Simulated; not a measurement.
## Run report: Al2C, single-point calculation

- system: Al2C (9 atoms in the cell)
- method: DFT PBE, scalar-relativistic, plane waves, PAW, spin-polarised

The structure was made by swapping elements on the sites of another compound; it need not be a known phase. It belongs to a series of runs on one base structure; here: Fe2P type (P-62m, No. 189). Figures and captions count atoms from 1; the log counts them from 0 in places.

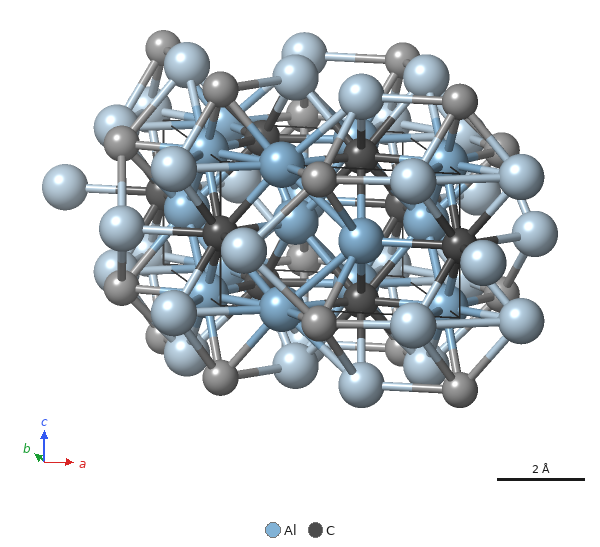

Figure 1. The structure as given in the input (ball-and-stick view of the cell of the calculation, seen slightly off an axis; neighbours outside the cell are drawn fainter).

**Input**
```yaml
crystal:
  lattice:
    - [5.7758847887, 0.0, 0.0]
    - [-2.8879423944, 5.0020629564, 0.0]
    - [0.0, 0.0, 3.377865904]
  atoms:
    - { symbol: Al, position: [0.256005, 0.0, 0.0] }
    - { symbol: Al, position: [0.743995, 0.743995, 0.0] }
    - { symbol: Al, position: [0.0, 0.256005, 0.0] }
    - { symbol: Al, position: [0.589005, 0.0, 0.5] }
    - { symbol: Al, position: [0.410995, 0.410995, 0.5] }
    - { symbol: Al, position: [0.0, 0.589005, 0.5] }
    - { symbol: C, position: [0.3333333333, 0.6666666667, 0.0], spin: 1.0 }
    - { symbol: C, position: [0.6666666667, 0.3333333333, 0.0], spin: 1.0 }
    - { symbol: C, position: [0.0, 0.0, 0.5], spin: 1.0 }
basis:
  ecutwfc: 420
kpoints:
  mp_grid: { grid: [6, 6, 6] }
hamiltonian:
  xc: pbe
scf:
  occupations: { method: gaussian, width: 0.1 }
  lower_state_search: "off"
output:
  forces: true
  stress: true
  eigenvalues: true
  populations: true
magnetization:
  spin_polarized: true
```

Hardware: 1 thread of Arm Neoverse N1, 54 GiB of memory available, shared host.

Launched with:
```bash
dft run input.yaml --threads 1 --pin off --max-ram 2560MiB --backend cpu --events-out ev --progress --plain --runs-dir out
```

**What the program printed**
```
Engine: dft, aarch64-unknown-linux-gnu
Pseudopotentials: kind: paw
Pseudopotential: Al, paw, valence charge 3, recommended cutoff 420 eV (normal), Al.paw
Pseudopotential: C, paw, valence charge 4, recommended cutoff 420 eV (normal), C.paw
Functional definition: PBE
  parameter kappa = 0.804
  parameter beta = 0.06672455060314922
  exchange = pbe_x(kappa = kappa, mu = beta*pi^2/3)
  correlation = pbe_c(beta = beta)
Crystal: 9 atoms, lattice volume = 97.591 Å³
Basis set: ecut = 420 eV, 1931 PW (Γ), exchange–correlation on 80×80×48 points (8 copies of the dense FFT grid, shifted against one another)
Bands: 26, of which v1, the nominal top of the filled ones, is band 15 counted from 1 (14 counted from 0)
Symmetry: 12 space group operations
Space group: P-62m (ITA 189), of the structure as read, at distance tolerance 4.6e-5 Å
Magnetic group: BNS 189.221 (UNI 1451), of the structure as read, at distance tolerance 4.6e-5 Å
k-points: 28 of 216 (time reversal used)
Non-local potential: Al, projectors of the file, l = 0: 2, l = 1: 2, l = 2: 1
Non-local potential: C, projectors of the file, l = 0: 2, l = 1: 2, l = 2: 1
PAW form: soft (Blöchl's): semilocal exchange-correlation on the pseudo side does not see the compensation charge
PAW one-centre angular grid: Al, 110 points (default); XC on 64 Gauss nodes
PAW one-centre angular grid: C, 110 points (default); XC on 64 Gauss nodes
Initial density: superposition of atomic densities (chi_scale 0.1, normalization cell, long waves kept (reshape's long-wave potential 0.00 eV rms))
Starting moments: Σ|m| = 3 μB on 3 of 9 sites
Initial wavefunctions: pseudopotential atomic-orbital guess
Functional: x = pbe(κ = 0.804, μ = 0.2195149727645171), c = pbe(β = 0.06672455060314922)
SCF iter   1: F=—  HF=-3971.166708 eV  |F-HF|=—  |Δ(HF+E_count)|=         —  Δρ=4.95e-2 (↑1.96e-2 ↓4.95e-2)  dr2=5.58e0  dr2_m=4.79e-1  M=0.764 μB ∫|m|=0.834 μB  β_m=0.30  ethr=3.10e-3  ⟨swp⟩=6.7  Hψ=7444  notcnv=0
preconditioner: auto → Kerker (q_TF=auto, 2.241 Å⁻¹)  [metal: Δε(μ)=0.007 eV  Ē_g=10.076 eV  σ=0.100 eV  W_gap=0.04  n_scr=14 (ndim 8)  ℏωp=20.6 eV  f_vac=0.000  D(μ)=3.46/eV (n_scr^D=32)]
spin=Collinear: Kerker preconditioning applied to the charge; magnetization (m = ρ↑ − ρ↓) channel mixes plain (no charge-response kernel on spin).
SCF iter   2: F=—  HF=-3970.540420 eV  |F-HF|=—  |Δ(HF+E_count)|=   6.26e-1  Δρ=3.26e-2 (↑1.59e-2 ↓3.26e-2)  dr2=2.00e0  dr2_m=2.98e-1  M=0.586 μB ∫|m|=0.646 μB  β_m=0.30  ethr=3.10e-3  ⟨swp⟩=2.7  Hψ=2925  notcnv=0  defer=201
SCF iter   3: F=—  HF=-3970.105133 eV  |F-HF|=—  |Δ(HF+E_count)|=   4.35e-1  Δρ=1.87e-2 (↑1.87e-2 ↓1.54e-2)  dr2=2.32e-1  dr2_m=1.98e-1  M=0.400 μB ∫|m|=0.489 μB  β_m=0.30  ethr=3.10e-3  ⟨swp⟩=2.1  Hψ=2356  notcnv=0  defer=201
SCF iter   4: F=—  HF=-3970.091145 eV  |F-HF|=—  |Δ(HF+E_count)|=   1.40e-2  Δρ=1.22e-2 (↑1.22e-2 ↓1.10e-2)  dr2=8.68e-3  dr2_m=1.19e-1  M=0.303 μB ∫|m|=0.392 μB  β_m=0.30  ethr=7.74e-4  ⟨swp⟩=2.0  Hψ=2211  notcnv=0  defer=230
SCF iter   5: F=—  HF=-3970.138961 eV  |F-HF|=—  |Δ(HF+E_count)|=   4.78e-2  Δρ=9.08e-3 (↑9.08e-3 ↓9.03e-3)  dr2=2.21e-3  dr2_m=7.29e-2  M=0.240 μB ∫|m|=0.318 μB  β_m=0.30  ethr=2.89e-5  ⟨swp⟩=2.2  Hψ=2017  notcnv=0  defer=230
SCF iter   6: F=—  HF=-3970.167383 eV  |F-HF|=—  |Δ(HF+E_count)|=   2.84e-2  Δρ=7.15e-3 (↑7.06e-3 ↓7.15e-3)  dr2=2.32e-4  dr2_m=4.50e-2  M=0.194 μB ∫|m|=0.260 μB  β_m=0.30  ethr=7.37e-6  ⟨swp⟩=2.0  Hψ=2032  notcnv=0  defer=230
SCF iter   7: F=—  HF=-3970.185958 eV  |F-HF|=—  |Δ(HF+E_count)|=   1.86e-2  Δρ=5.62e-3 (↑5.61e-3 ↓5.62e-3)  dr2=5.09e-5  dr2_m=2.82e-2  M=0.155 μB ∫|m|=0.212 μB  β_m=0.30  ethr=7.74e-7  ⟨swp⟩=2.0  Hψ=2093  notcnv=0  defer=230
Mixer restart at iter 7: flushing history
spin-set hold released at iteration 7 (site moments contracting): the magnetisation degrees of freedom join the quasi-Newton model from the next iteration; the mixer history was flushed
SCF iter   8: F=—  HF=-3970.197504 eV  |F-HF|=—  |Δ(HF+E_count)|=   1.15e-2  Δρ=4.47e-3 (↑4.44e-3 ↓4.47e-3)  dr2=4.50e-5  dr2_m=1.77e-2  M=0.124 μB ∫|m|=0.172 μB  β_m=0.56  ethr=1.70e-7  ⟨swp⟩=3.2  Hψ=2624  notcnv=0  defer=229
SCF iter   9: F=—  HF=-3970.216654 eV  |F-HF|=—  |Δ(HF+E_count)|=   1.92e-2  Δρ=7.17e-4 (↑7.17e-4 ↓6.80e-4)  dr2=3.29e-6  dr2_m=4.36e-4  M=0.019 μB ∫|m|=0.035 μB  β_m=0.82  ethr=1.50e-7  ⟨swp⟩=3.0  Hψ=2952  notcnv=0  defer=229
SCF iter  10: F=—  HF=-3970.217185 eV  |F-HF|=—  |Δ(HF+E_count)|=   5.31e-4  Δρ=9.69e-5 (↑8.65e-5 ↓9.69e-5)  dr2=6.21e-7  dr2_m=7.44e-6  M=0.001 μB ∫|m|=0.006 μB  β_m=0.91  ethr=1.10e-8  ⟨swp⟩=3.0  Hψ=3020  notcnv=0  defer=229
SCF iter  11: F=—  HF=-3970.217216 eV  |F-HF|=—  |Δ(HF+E_count)|=   3.13e-5  Δρ=2.09e-5 (↑2.09e-5 ↓1.81e-5)  dr2=5.40e-7  dr2_m=2.41e-7  M=0.001 μB ∫|m|=0.001 μB  β_m=0.89  ethr=2.07e-9  ⟨swp⟩=3.5  Hψ=2911  notcnv=0  defer=229
iter 12 did not close the SCF: its close was put off for a magnetic moment that had not settled (scf_convergence_deferred on its scf_iter line)
SCF iter  12: F=-3970.217217 eV  HF=-3970.217217 eV  |F-HF|=5.20e-8  |Δ(HF+E_count)|=   3.84e-7  Δρ=7.82e-6 (↑7.56e-6 ↓7.82e-6)  dr2=2.08e-8  dr2_m=4.92e-8  M=0.000 μB ∫|m|=0.001 μB  β_m=0.94  ethr=3.33e-10  ⟨swp⟩=8.2  Hψ=7356  notcnv=0
iter 13 did not close the SCF: its close was put off for a magnetic moment that had not settled (scf_convergence_deferred on its scf_iter line)
SCF iter  13: F=-3970.217217 eV  HF=-3970.217217 eV  |F-HF|=9.75e-10  |Δ(HF+E_count)|=   1.04e-7  Δρ=1.91e-6 (↑1.91e-6 ↓1.05e-6)  dr2=3.63e-9  dr2_m=1.67e-9  M=0.000 μB ∫|m|=0.000 μB  β_m=0.96  ethr=6.95e-11  ⟨swp⟩=1.8  Hψ=3937  notcnv=0
iter 14 did not close the SCF: its close was put off for a magnetic moment that had not settled (scf_convergence_deferred on its scf_iter line)
SCF iter  14: F=-3970.217217 eV  HF=-3970.217217 eV  |F-HF|=6.55e-10  |Δ(HF+E_count)|=   2.92e-9  Δρ=5.57e-7 (↑3.05e-7 ↓5.57e-7)  dr2=8.88e-10  dr2_m=3.82e-11  M=0.000 μB ∫|m|=0.000 μB  β_m=0.84  ethr=1.21e-11  ⟨swp⟩=1.0  Hψ=3688  notcnv=0
SCF iter  15: F=-3970.217217 eV  HF=-3970.217217 eV  |F-HF|=1.82e-11  |Δ(HF+E_count)|=  9.37e-11  Δρ=1.12e-7 (↑9.52e-8 ↓1.12e-7)  dr2=1.02e-11  dr2_m=8.14e-12  M=0.000 μB ∫|m|=0.000 μB  ethr=2.96e-12  ⟨swp⟩=1.0  Hψ=3556  notcnv=0
WARN: the starting moments were not kept: the SCF closed with an absolute magnetisation of 7.3e-6 μB, where they sum to 3 μB in size (3 sites). That is at most 0.1 of that sum. Measured as dr2_m measures the in/out step, that magnetisation stands 2.4e-12 eV from none, at or under the dr2_threshold of 1.0e-7 eV: it is no larger than a step whose dr2_m would equal this threshold. The system may hold no moment; this SCF shows only that its start led to no more than that. To try another start: raise the starting moments (crystal.atoms[].spin, magnetization.per_species, magnetization.initial_magnetization, or on a non-collinear deck that types none of these the spinor_matrix: blocks that start its atoms; where the total moment is fixed, keep their sum and leave initial_magnetization as it is; typed ones take the place of any that the run laid by itself, positive ones on a crystal's lanthanoids without a Hubbard term where scf.initial_density.shell_occupations: [] is typed) or, if the notice of its spin-set hold's release reads "site moments contracting" or "site moments show no strong build", lengthen the hold (scf.mixing.spin_hold: { on: { confirm: 4 } }). Each may lead to a state that holds a moment. A second SCF, from the converged charge density, with the starting moments and any scf.initial_density.shell_occupations laid on it anew, would have followed, and was not run: the deck does not ask for one (magnetization.retry_lost_moments is false, the default). To let it run, set magnetization.retry_lost_moments: true and run the deck again, where that key's refused combinations let it; where memory then withholds it, that run's warning says so.
SCF 1 converged in 15 iterations: F = -3970.217217 eV  dr2 = 1.02e-11
  greatest PAW one-centre occupation: 0.687 electrons in one spin orbital (limit 2), on the C atom at site 8 (counted from 0), in its partial waves of l = 0
```

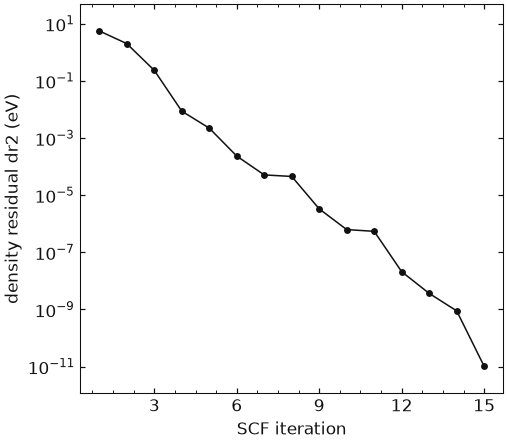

Figure 2. Convergence of the self-consistent field: density residual dr2 against the SCF iteration. The residual falls at every step.

```
SCF converged after 15 iterations
Magnetization: 0.0000 μB (15.0000 up, 15.0000 down)
Absolute magnetization: 0.0000 μB (∫|ρ↑−ρ↓|, with the PAW one-centre terms)
Spin contamination: 0.0000 ħ² per cell (⟨S²⟩ above its minimum at these occupations)
Per-site moments (μB) at R_I (Å): [(1.7253087922751737e-7, 0.900550922069874), (1.7253087922740456e-7, 0.9005509220698742), (1.7253087923147762e-7, 0.900550922069874), (3.971196711758987e-7, 0.9792171546071043), (3.9711967114195014e-7, 0.9792171546071043), (3.971196711299114e-7, 0.9792171546071042), (-1.8465375055280089e-7, 0.900550922069874), (-1.8465375059331315e-7, 0.900550922069874), (-1.0049390891493136e-6, 0.9259606339941377)]
Free energy (F): -3970.217217 eV
Harris-Foulkes:  -3970.217217 eV  (|F-HF|=1.82e-11)
Internal energy: -3970.202669 eV  (E = F + TS)
E sigma→0 (E₀):  -3970.209943 eV
Entropy (-TS):   -0.014548 eV (-1.616 meV/atom)
Fermi energy:    11.236683 eV
--- Per-component energies (eV) ---
  E_band       = 141.964325
  E_kinetic    = 412.441794
  E_local      = -186.805945  (includes V_loc(G=0)·N_el)
  E_nonlocal   = 142.901383
  E_hartree    = 87.095890
  E_xc         = -389.691821
  E_vxc        = -361.909521  (∫ρ·V_xc dr)
  E_paw        = -3099.690230  (= ΣΔE_a)
  E_vpaw       = -38.855172  (= ΣTr[D̂ρ^β])
  E_aug_tail   = -0.000001  (compensation charges beyond the density's cutoff)
  E_ewald      = -936.453739
  E_smearing   = -0.014548  (= −TS)
  E_closure    = 0.000000  (closes the sum)
  Σ components = -3970.217217   (vs F -3970.217217, Δ=0.00e0)
--- Forces (eV/Å), atoms counted from 1 ---
  atom   1  Al     0.90592428     0.00000000     0.00000000
  atom   2  Al    -0.45296214    -0.78455344     0.00000000
  atom   3  Al    -0.45296214     0.78455344     0.00000000
  atom   4  Al     0.32934375     0.00000000     0.00000000
  atom   5  Al    -0.16467188    -0.28522006     0.00000000
  atom   6  Al    -0.16467188     0.28522006     0.00000000
  atom   7  C      0.00000000     0.00000000     0.00000000
  atom   8  C     -0.00000000     0.00000000     0.00000000
  atom   9  C      0.00000000    -0.00000000     0.00000000
  max |Σ_I F_I| component: 1.20e-16 eV/Å
--- Stress (GPa, compression-positive) ---
       12.543895       0.000000       0.000000
        0.000000      12.543895       0.000000
        0.000000       0.000000       6.585697
  P = ⅓ Tr σ = 10.5578 GPa (105.578 kbar)
--- Band table (eV; the first three rows and the last of 56) ---
  k-point 0 ↑: bands = ["-4.3206", "-1.4678", "-0.7367", "2.4846", "2.4846", "2.7393", "2.7393", "6.4423", "8.3097", "8.3097", "8.4300", "9.2331", "9.3057", "10.2170", "13.2909", "13.2909", "13.5526", "14.1112", "14.1112", "14.7153", "14.7153", "14.8796", "14.9391", "14.9391", "14.9433", "14.9433"]
  k-point 1 ↑: bands = ["-4.0165", "-1.3000", "-0.5330", "2.7990", "2.7990", "3.0347", "3.0347", "4.5682", "6.5162", "7.8623", "8.1224", "8.1224", "10.7202", "11.2922", "11.2922", "12.2448", "12.5188", "12.5188", "14.3840", "14.3840", "15.2139", "15.3283", "15.3283", "16.0757", "16.2574", "16.2574"]
  k-point 2 ↑: bands = ["-3.1422", "-1.1100", "-0.0321", "2.6068", "3.7054", "3.7054", "3.8354", "3.8354", "4.2731", "5.9364", "7.0696", "7.0696", "8.8752", "8.8752", "11.4919", "11.4919", "11.9257", "14.0087", "14.0087", "14.4187", "15.9485", "15.9485", "16.2398", "17.2775", "17.2775", "17.4847"]
  k-point 27 ↓: bands = ["-1.5576", "-0.9415", "-0.9415", "1.1869", "2.4320", "2.4320", "5.1481", "5.5354", "5.5354", "6.2137", "6.2137", "7.7071", "8.2265", "10.8013", "10.8013", "11.3619", "11.3619", "12.5067", "13.5982", "13.6864", "13.6864", "13.8249", "13.8249", "14.0478", "17.6946", "19.3199"]
--- Löwdin populations: 9 sites ---
  site symbol       q [e]    m [muB]
     0     Al      2.5446     0.0000
     1     Al      2.5446     0.0000
     2     Al      2.5446     0.0000
     3     Al      2.4415     0.0000
     4     Al      2.4415     0.0000
     5     Al      2.4415     0.0000
     6      C      4.8514    -0.0000
     7      C      4.8514    -0.0000
     8      C      4.8241    -0.0000
  spilling = 0.017155 (of n_electrons = 30.000000)
```

**File populations.tsv**
```
# site	symbol	l	j	q_up	q_dn
# orbitals = lowdin
# n_electrons = 30.000000
# spilling = 0.017155
0	Al	0_3S	-	0.324115	0.324115
0	Al	1_3P	-	0.948199	0.948199
1	Al	0_3S	-	0.324115	0.324115
1	Al	1_3P	-	0.948199	0.948199
2	Al	0_3S	-	0.324115	0.324115
2	Al	1_3P	-	0.948199	0.948199
3	Al	0_3S	-	0.383188	0.383187
3	Al	1_3P	-	0.837585	0.837584
4	Al	0_3S	-	0.383188	0.383187
4	Al	1_3P	-	0.837585	0.837584
5	Al	0_3S	-	0.383188	0.383187
5	Al	1_3P	-	0.837585	0.837584
6	C	0_2S	-	0.716750	0.716750
6	C	1_2P	-	1.708928	1.708928
7	C	0_2S	-	0.716750	0.716750
7	C	1_2P	-	1.708928	1.708928
8	C	0_2S	-	0.725699	0.725699
8	C	1_2P	-	1.686356	1.686357
```

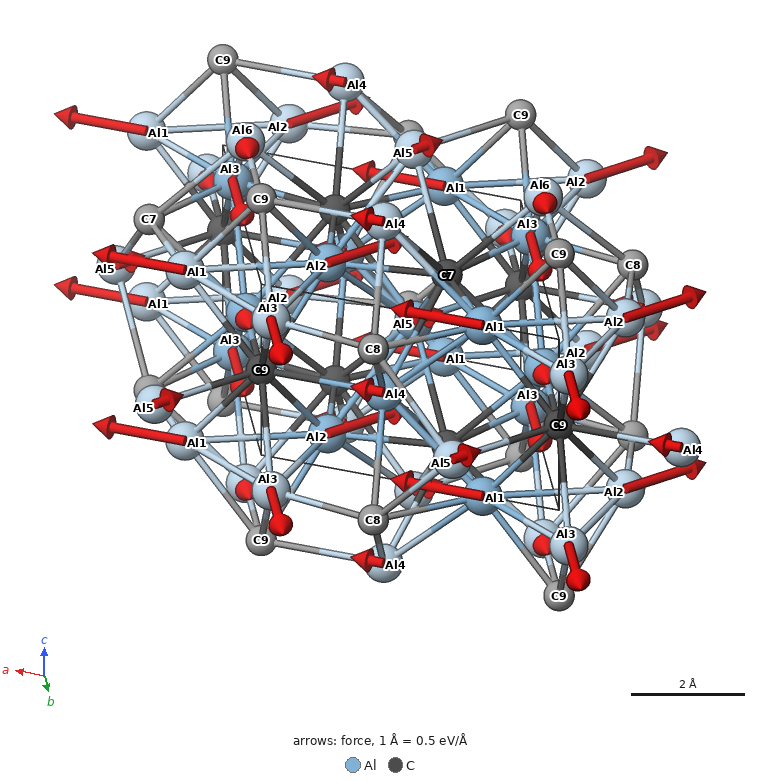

Figure 3. Forces on the atoms as red arrows (ball-and-stick view of the cell of the calculation, seen at an oblique angle; neighbours outside the cell are drawn fainter; atoms are numbered from 1 in the order of the input). The largest act on Al1, Al2, Al3 (0.91 eV/Å); Al4, Al5, Al6 (0.33 eV/Å). The geometry is not a stationary point of this energy.

**Summary**

| quantity | value |
| --- | --- |
| outcome | converged |
| space group (tolerance 0.01 Å) | P-62m (189) |
| electrons treated | 30 |
| free energy | −3970.2172 eV |
| Fermi energy | 11.237 eV |
| gap on the k-point mesh | none (metallic) |
| net moment of the cell | 0.00 μB |
| integrated absolute moment | 0.00 μB |
| pressure | 10.56 GPa |
| largest force (length of the vector) | 0.906 eV/Å |
| wall time | 50 s |
| peak memory | 0.36 GiB |

Warnings of the run: some starting moments were not kept. The cell is under a pressure of 10.6 GPa at this level, so it is not at its equilibrium volume.
